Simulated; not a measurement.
```xyz
4
charge 1, multiplicity 1
F     0.4391   -0.5322    0.9195
C     0.2380    1.2775   -0.2397
F    -0.2318   -1.6200    0.4088
F    -0.4474    0.9010   -1.1023
```

Describe the molecule in this file.

The species is CF3(+). Judged by distances it falls into 2 fragments: F2, CF. The point group is Cs. All atoms lie on one plane.

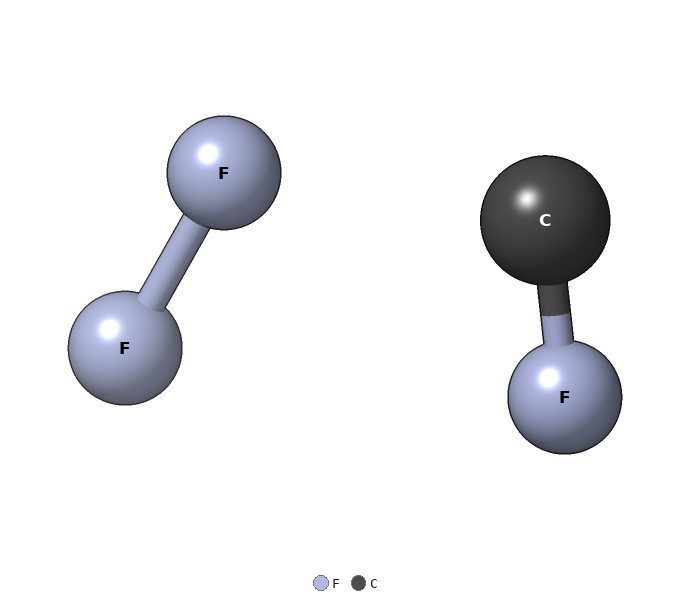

The picture comes from a calculation with the program.

The r2SCAN-D4/def2-TZVPP run behind this (4 atoms in its input) took 1.8 s on 2 threads of Arm Neoverse V1. The host was shared, so the time is rough. The program was a development build.
